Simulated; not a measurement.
# Formation energy of Mg_Al in AlP

Mg on an Al site (Mg_Al) in AlP (F4̄3m), in a supercell of 64 atoms. The energies are LDA results of an electronic-structure code. Formation energies are given with chemical potentials of the pure elements. For Al that is the Al-rich limit. Other conditions shift all charge states alike, by an amount that depends on the compounds of Mg too. Each straight piece belongs to one charge state, whose charge is the slope; dots mark the transition levels.

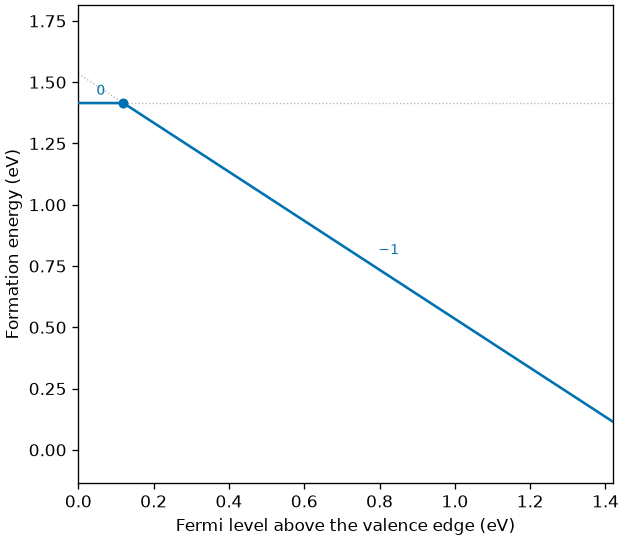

## Questions

1. Which charge state is the lowest with the Fermi level 1.1 eV above the valence edge, and what does the defect cost there?
2. Where is the level ε(0/−1)?
3. Does it act as a donor or an acceptor when the Fermi level is in the middle of the gap?

## Answers

1. −1, at 0.43 eV.
2. 0.12 eV above the valence edge, which is 1.30 eV below the conduction edge.
3. As an acceptor: it is negatively charged.

Levels within about 0.2 eV of a band edge can't be told from shallow ones in a cell of 64 atoms. Charge states from 0 to −1 were run. Charged states carry corrections for the periodic images and the potential's zero, of up to 0.15 eV. The gap of 1.42 eV is that of LDA, which is as a rule too small; with a hybrid functional levels can move by several tenths of an eV too. The chemical potential of Mg is that of the pure element; where a compound with the host's elements holds it more firmly, the true limit is lower, which raises all these energies alike and leaves the levels alone.

Values given without a source come from calculations.

Measured cost of this study's runs, whether or not they are used above, all on 4 threads of Arm Neoverse V1, shared host:

| run | level | formula | atoms | charge | k-mesh | cutoff | runs | wall time |
| --- | --- | --- | --- | --- | --- | --- | --- | --- |
| relaxation of atoms | LDA, spin-polarised | MgAl31P32 | 64 | 0 | 1×1×1 | 420 eV | 1 | 72 s |
| relaxation of atoms | LDA | MgAl31P32 | 64 | -1 | 1×1×1 | 420 eV | 1 | 22 s |
| SCF | LDA | AlP | 8 in the unit cell | 0 | 1×1×1 | 420 eV | 1 | 11 s |
| SCF and bands | LDA | AlP | 2 | 0 | 9×9×9 | 420 eV | 2 | 1.3 s each |
| SCF and fields at the nuclei | LDA, spin-polarised | MgAl31P32 | 64 | 0 | 2×2×2 | 420 eV | 1 | 3.1 min |
| SCF | LDA | MgAl31P32 | 64 | -1 | 2×2×2 | 420 eV | 1 | 77 s |
| SCF | LDA, spin-polarised | MgAl31P32 | 64 | 0 | 2×2×2 | 420 eV | 1 | 2.6 min |
| SCF | LDA | AlP | 64 | 0 | 2×2×2 | 420 eV | 1 | 19 s |
| place-levels (post-processing) | LDA | MgAl31P32 | 64 | 0 | – | – | 1 | 0.24 s |

Each time is that of one step. Some steps read the files of earlier runs, which need not all be listed here.
